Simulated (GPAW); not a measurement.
# STM contrast on Li/Co(0001)

Wanted: filled- and empty-state images of Li/Co(0001), with its work function.

Method: GPAW, PAW setups; slab in vacuum, relaxation, in the first sound run; inputs show where later runs differ, in GPAW 26.7.0.

### Step 1. Starting point

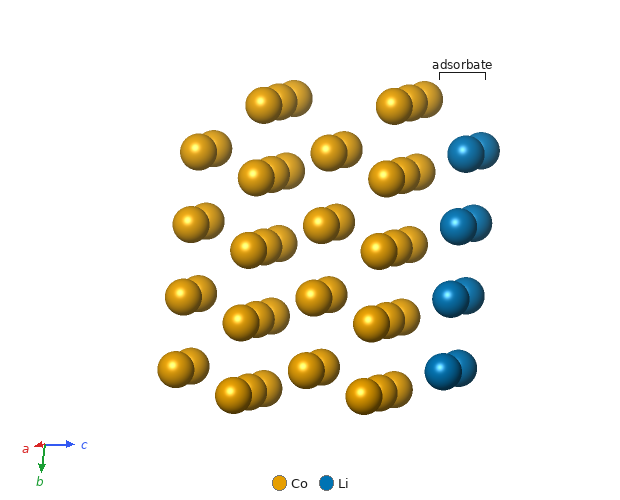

The cell as given, from the side, with the c axis across the page (cobalt orange, lithium blue). 2×4×1 cells are drawn. Some periodic images of atoms are drawn too.

The cell holds 5 atoms: 4 Co and 1 Li. Cell: a = 2.510 Å, b = 2.510 Å, c = 22.346 Å, α = 90.0°, β = 90.0°, γ = 60.0°. Vacuum lies along c.

Structure file:

```
Co Li
1.0
     2.51000    0.00000    0.00000
     1.25500    2.17372    0.00000
     0.00000    0.00000   22.34577
Co Li
4 1
Direct
  0.66667 0.66667 0.31326
  0.00000 0.00000 0.40435
  0.66667 0.66667 0.49545
  0.00000 0.00000 0.58655
  0.66667 0.66667 0.68674
```

### Step 2. Relaxing the atoms

Forces are removed first; all later runs use this geometry. The lowest 2 atoms are held at bulk positions and keep their forces.

Input file run.py:

```python
import json
import numpy as np
from ase import Atoms
from ase.constraints import FixAtoms
from ase.optimize import BFGS
from gpaw import GPAW, PW

slab = Atoms(
    ['Co', 'Co', 'Co', 'Co', 'Li'],
    positions=[
        [2.51000, 1.44915, 7.00000],
        [0.00000, 0.00000, 9.03561],
        [2.51000, 1.44915, 11.07122],
        [0.00000, 0.00000, 13.10683],
        [2.51000, 1.44915, 15.34577]],
    cell=[[2.51, 0.0, 0.0], [1.255, 2.17372, 0.0], [0.0, 0.0, 22.34577]],
    pbc=[True, True, False],
    magmoms=[1.7, 1.7, 1.7, 1.7, 0.0])

slab.calc = GPAW(mode=PW(400), xc='PBE', kpts={'size': (14, 14, 1), 'gamma': True},
                 occupations={'name': 'fermi-dirac', 'width': 0.1}, nbands='300%',
                 convergence={'density': 1e-05}, maxiter=200,
                 poissonsolver={'dipolelayer': 'xy'},
                 symmetry={'tolerance': 1e-3, 'extra_ids': [1, 1, 0, 0, 0]}, txt='slab.txt')
result = {}
slab.set_constraint(FixAtoms([0, 1]))
path = []
opt = BFGS(slab, maxstep=0.2)
opt.attach(lambda: path.append((slab.get_potential_energy(), slab.positions.tolist(), slab.get_forces().tolist())))
result['relaxed'] = bool(opt.run(fmax=0.03, steps=40))
result['path'] = path
energy = slab.get_potential_energy()
fermi = slab.calc.get_fermi_level()
v = slab.calc.get_electrostatic_potential().mean((0, 1)) - fermi
n = slab.calc.get_pseudo_density().mean((0, 1))
L = slab.cell[2, 2]
z = np.arange(len(v)) * L / len(v)
low, high = slab.positions[:, 2].min(), slab.positions[:, 2].max()
below, above = np.interp([low - 4.8, high + 4.8], z, v)
slopes = [np.interp(x, z, np.gradient(v, z)) for x in (low - 4.8, high + 4.8)]
eps = np.array([[slab.calc.get_eigenvalues(k, s) for k in range(len(slab.calc.get_ibz_k_points()))]
                for s in range(slab.calc.get_number_of_spins())]) - fermi
top, bottom = eps[eps < 0].max(), eps[eps > 0].min()
dipole = slab.get_dipole_moment()[2]
print(f'energy {energy:.4f} eV, Fermi level {fermi:.4f} eV, dipole {dipole:.5f} e A')
print(f'potential 4.8 A off the faces, from the Fermi level: lower {below:.4f} eV, upper {above:.4f} eV')
print(f'slope of the potential there: lower {slopes[0]:.5f}, upper {slopes[1]:.5f} eV/A')
print(f'nearest levels on the mesh: {top:.4f} and {bottom:.4f} eV')
print('magnetic moment', round(slab.get_magnetic_moment(), 3))
result.update(energy=energy, fermi=fermi, dipole=dipole, below=below, above=above, slopes=slopes, edges=[top, bottom],
              z=z.tolist(), v=v.tolist(), n=n.tolist(), positions=slab.positions.tolist(),
              forces=slab.get_forces(apply_constraint=False).tolist(), moments=slab.get_magnetic_moments().tolist())
json.dump(result, open('result.json', 'w'))
```

On the command line:

```sh
> OMP_NUM_THREADS=1 OPENBLAS_NUM_THREADS=1 python run.py
```

The log of the run:

```text
Step          Energy          fmax
BFGS:    0      -32.503243        0.341082
BFGS:    1      -32.505704        0.298700
BFGS:    2      -32.517205        0.176884
BFGS:    3      -32.518087        0.169773
BFGS:    4      -32.522862        0.089220
BFGS:    5      -32.523275        0.106992
BFGS:    6      -32.523651        0.103503
BFGS:    7      -32.524333        0.089021
BFGS:    8      -32.525670        0.119368
BFGS:    9      -32.527297        0.106013
BFGS:   10      -32.528208        0.042060
BFGS:   11      -32.528360        0.006240
energy -32.4472 eV, Fermi level 1.6477 eV, dipole 0.02565 e A
potential 4.8 A off the faces, from the Fermi level: lower 5.0014 eV, upper 4.1543 eV
slope of the potential there: lower -0.00105, upper 0.00315 eV/A
nearest levels on the mesh: -0.0228 and 0.0142 eV
magnetic moment 6.487
```

The job ended after 61 min (1 thread of Arm Neoverse V1, shared host; peak memory 0.29 GiB).

The steps of the relaxation:

| step | energy less that of the first step (eV) | largest force (eV/Å) |
| --- | --- | --- |
| 1 | 0.0000 | 0.3411 |
| 2 | -0.0030 | 0.2987 |
| 3 | -0.0188 | 0.1769 |
| 4 | -0.0194 | 0.1698 |
| 5 | -0.0226 | 0.0892 |
| 6 | -0.0231 | 0.1070 |
| 7 | -0.0237 | 0.1035 |
| 8 | -0.0246 | 0.0890 |
| 9 | -0.0261 | 0.1194 |
| 10 | -0.0275 | 0.1060 |
| 11 | -0.0279 | 0.0421 |
| 12 | -0.0278 | 0.0062 |

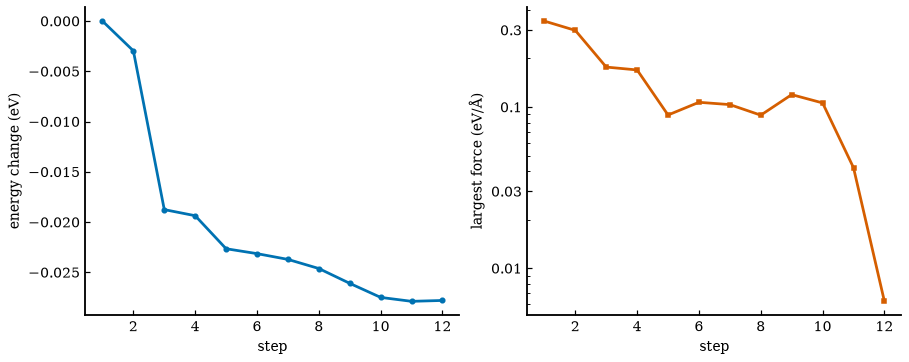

Energy and largest force along the relaxation.

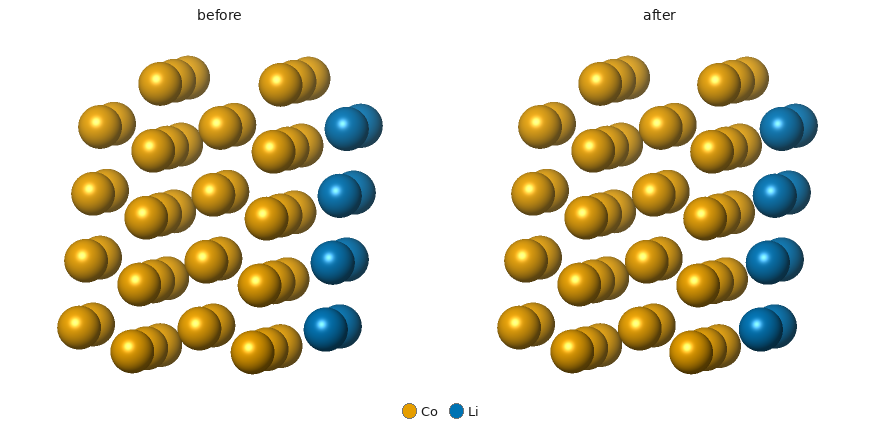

Before and after, at one scale.

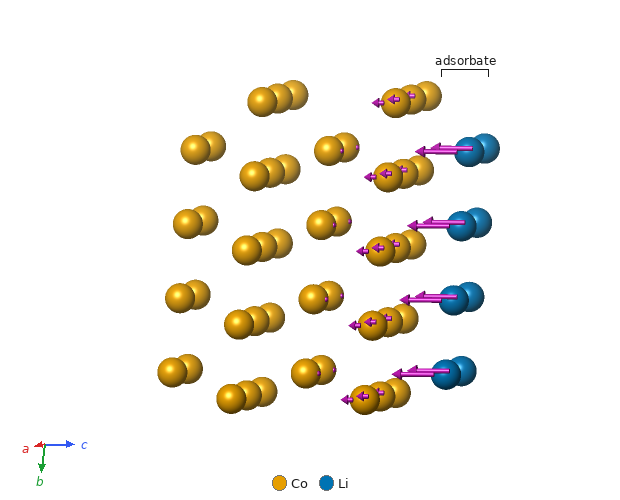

Displacements in the relaxation, exaggerated; the longest in the cell stands for 0.17 Å. 2×4×1 cells are drawn. Some periodic images of atoms are drawn too.

The atoms that moved most (Å):

| atom | dx | dy | dz | length |
| --- | --- | --- | --- | --- |
| Li5 | 0.000 | 0.000 | -0.167 | 0.167 |
| Co4 | 0.000 | 0.000 | -0.049 | 0.049 |
| Co3 | 0.000 | 0.000 | 0.013 | 0.013 |

The relaxed structure:

```cif
data_structure
_symmetry_space_group_name_H-M 'P 1'
_symmetry_Int_Tables_number 1
_cell_length_a 2.5100
_cell_length_b 2.5100
_cell_length_c 22.3458
_cell_angle_alpha 90.000
_cell_angle_beta 90.000
_cell_angle_gamma 60.000
_cell_volume 121.92
loop_
_atom_site_label
_atom_site_type_symbol
_atom_site_fract_x
_atom_site_fract_y
_atom_site_fract_z
_atom_site_occupancy
Co1 Co 0.66667 0.66667 0.31326 1
Co2 Co 0.00000 0.00000 0.40435 1
Co3 Co 0.66667 0.66667 0.49604 1
Co4 Co 0.00000 0.00000 0.58436 1
Li5 Li 0.66667 0.66667 0.67928 1
```

Numbers from this step:

```
dipole along the normal                    : 0.02565 e·Å
levels nearest the Fermi level on the mesh : -0.02280, 0.01422 eV from the Fermi level
upper work function                        : 4.154 eV
lower work function                        : 5.001 eV
site moments                               : 1.809, 1.746, 1.684, 1.546, -0.02286 μB
sum of the site moments                    : 6.763 μB
```

The electrostatic potential energy of an electron (without an applied field's), less the Fermi level, planar mean oscillates, so the rows of the table below give means over windows of 2.13 Å about each position, cut where the curve ends. Its maxima inside the range that stand out by 2 % of the span (Å: eV): 8.0: -0.714, 10.1: -0.669, 12.0: -1.26, 14.3: 0.764. Its minima: 7.0: -23.7, 9.0: -23.9, 11.1: -23.8, 13.1: -23.6, 15.2: -6.32.

Table of electrostatic potential energy of an electron (without an applied field's), less the Fermi level, planar mean by z; means over each step:

| z (Å) | electrostatic potential energy of an electron (without an applied field's), less the Fermi level, planar mean (eV) |
| --- | --- |
| 1.06 | 4.96 |
| 3.19 | 4.99 |
| 5.32 | 3.08 |
| 7.46 | -10.2 |
| 9.58 | -10.3 |
| 11.71 | -11.0 |
| 13.84 | -7.90 |
| 15.97 | -1.13 |
| 18.11 | 3.99 |
| 20.23 | 4.15 |

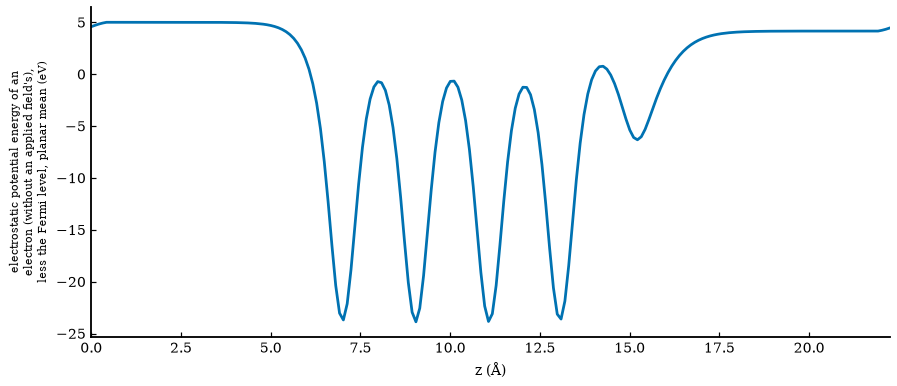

Electrostatic potential energy of an electron (without an applied field's), less the Fermi level, planar mean, plotted against z.

The pseudo valence density, planar mean oscillates, so the rows of the table below give means over windows of 1.92 Å about each position, cut where the curve ends. Its maxima inside the range that stand out by 2 % of the span (Å: e/Å³): 7.0: 1.80, 8.9: 1.69, 11.1: 1.80, 13.0: 1.74. Its minima: 8.1: 0.305, 10.0: 0.297, 12.1: 0.329.

The pseudo valence density, planar mean by z; means over each step:

| z (Å) | pseudo valence density, planar mean (e/Å³) |
| --- | --- |
| 2.88 | 1.2e-4 |
| 4.80 | 0.0156 |
| 6.72 | 0.782 |
| 8.64 | 0.829 |
| 10.56 | 0.816 |
| 12.48 | 0.834 |
| 14.40 | 0.217 |
| 16.32 | 0.0364 |
| 18.24 | 0.00253 |
| 20.16 | 4.7e-5 |

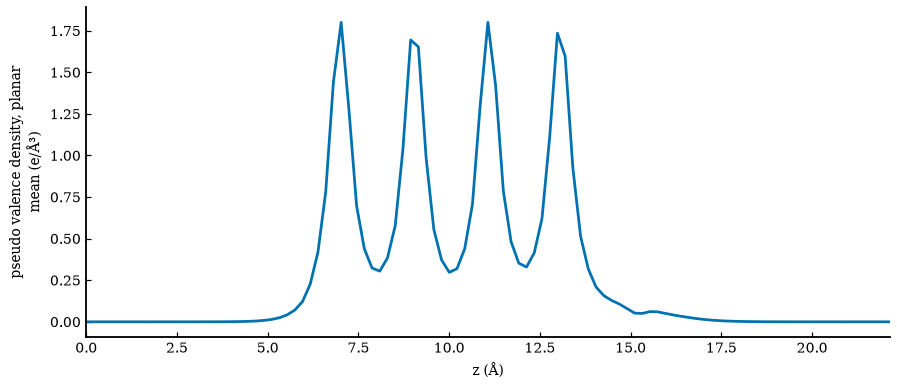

Pseudo valence density, planar mean against z.

Site moment by atom:

| atom | site moment (μB) |
| --- | --- |
| Co1 | 1.81 |
| Co2 | 1.75 |
| Co3 | 1.68 |
| Co4 | 1.55 |
| Li5 | -0.02 |

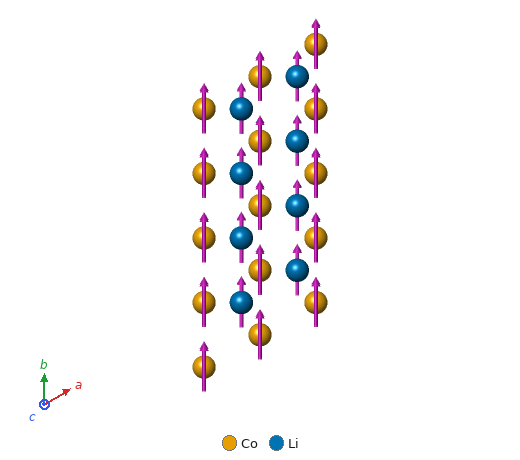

Site moment as arrows, the longest 1.81 μB. Up and down stand for the sign. Arrows give size and sign along the axis of quantisation, drawn up and down the page. 2×4×1 cells are drawn. Some periodic images of atoms are drawn too.

The relaxation lowered the energy of the cell by 0.0278 eV (energies extrapolated to zero smearing; the optimiser's log prints free energies). The largest force left on a free atom is 0.0062 eV/Å.

(Part 1 of 2 ends here.)

[Logs are printed without paths, hosts, clocks, repeated set-up lines and the standing remarks that a program may print on its own settings, such as how far it seeks lower states.]

[Hosts, paths, dates, database ids (printed as entryN), source tags and the programs' standing remarks are cut or masked in the printed files.]
